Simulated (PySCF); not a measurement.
**C5H14Si: density, localisation and related maps**

The calculation's input:

```
{"job": {"kind": "nmr", "xc": "PBE0", "basis": "pcSseg-1"}, "charge": 0, "multiplicity": 1}
Si    -0.158600    -0.230793    -0.406087
C     -0.115271    -0.228788     1.485491
C      0.618463     0.950435     2.117426
H      0.341053    -1.181100     1.811027
H     -1.159402    -0.265853     1.845354
H      0.605509     0.905821     3.218265
H      1.675576     0.984137     1.808021
H      0.167759     1.913012     1.826895
C      1.601603    -0.263681    -1.079302
H      2.148838     0.655387    -0.816315
H      1.604992    -0.350038    -2.177593
H      2.165366    -1.118858    -0.673108
C     -1.035130     1.318829    -1.026013
H     -1.107237     1.317706    -2.125227
H     -0.496908     2.232306    -0.727435
H     -2.058447     1.383974    -0.623167
C     -1.087761    -1.759803    -0.996089
H     -2.117046    -1.779216    -0.603846
H     -0.583651    -2.681234    -0.663160
H     -1.147287    -1.788113    -2.095794
```

Run with:

```sh
OMP_NUM_THREADS=1 python probes_run.py task.json out
```

Geometry: PBE0-D3(BJ)/def2-SVP.

All numbers below come from PBE0/pcSseg-1, SCF density, gas phase, non-relativistic in PySCF 2.14.0.

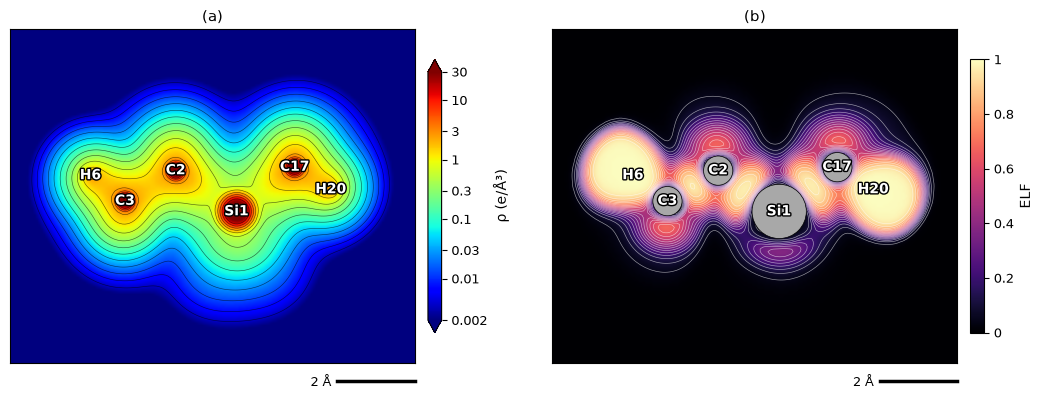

Figure 1. (a) electron density; (b) ELF on the plane of atoms Si1, C17 and H20. Grey discs cover the atomic cores in the ELF map.

Describe what can be read from this map.

The plane passes through Si, C and H nuclei.
C–C (1.53 Å): ρ at the midpoint is about 1.6 e/Å³; the ELF peaks at about 0.95 between the atoms; a covalent bond.
C–Si (1.88 Å): ρ at the midpoint is about 0.94 e/Å³; the ELF peaks at about 0.95 between the atoms (a covalent bond).
C–H (1.10 Å): the density is about 1.9 e/Å³ at the midpoint; the ELF climbs to about 1 towards the hydrogen, as it does in any bond to H: an ordinary covalent bond to hydrogen.

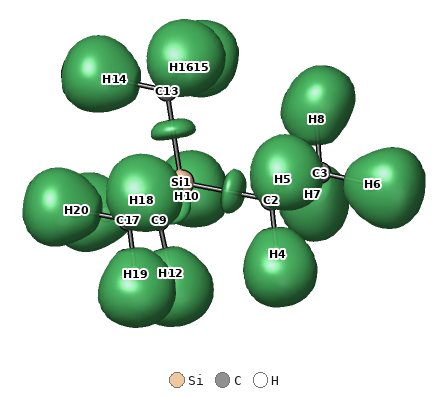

Figure 2. Isosurface of the electron localisation function at 0.9 (green), seen at a tilt. Only the valence region is drawn (cores and ρ < 0.01 e/Å³ removed).

Identify the bonds, lone pairs and shells in this picture.

At this value the surface marks out one region between bonded C–C atoms (shared pairs), four regions between bonded C–Si atoms (shared pairs) and 14 regions around hydrogen nuclei.

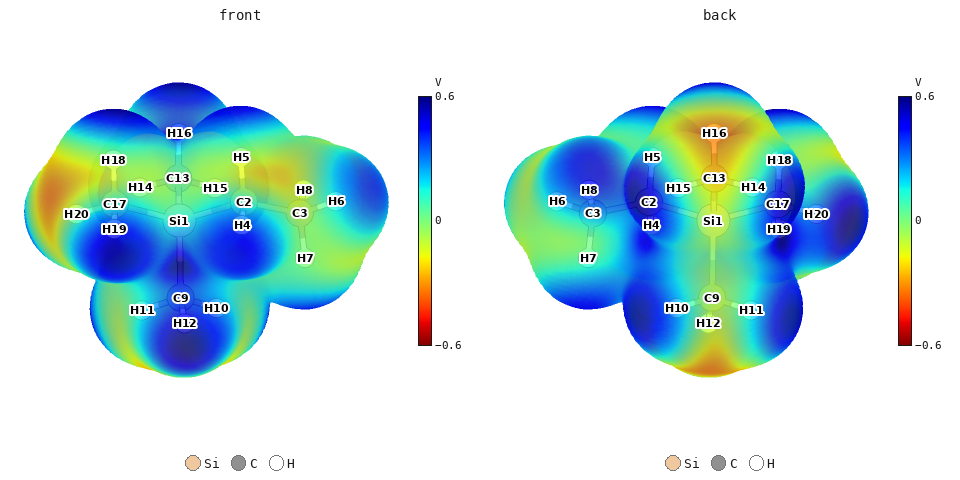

Figure 3. The electrostatic potential painted on the density surface at 0.002 e/bohr³, seen from the front and from behind; the colour scale runs from red (negative) to blue (positive).

Describe the electrostatic potential map.

The most negative region (about −0.3 V, or −7 kcal/mol for a unit charge) lies over C9, C13 and C17, the most positive (about +0.6 V, or +14 kcal/mol for a unit charge) over the H and Si atoms.

How polar is the molecule by this calculation?

Its dipole moment is 0.05 D.

Time and hardware: the PBE0/pcSseg-1 NMR shielding run behind this (20 atoms in its input) took 96 s (wall time) on one thread of Intel Xeon at 2.5 GHz, with a peak memory of 1.1 GiB. The host was shared, so the time is rough.
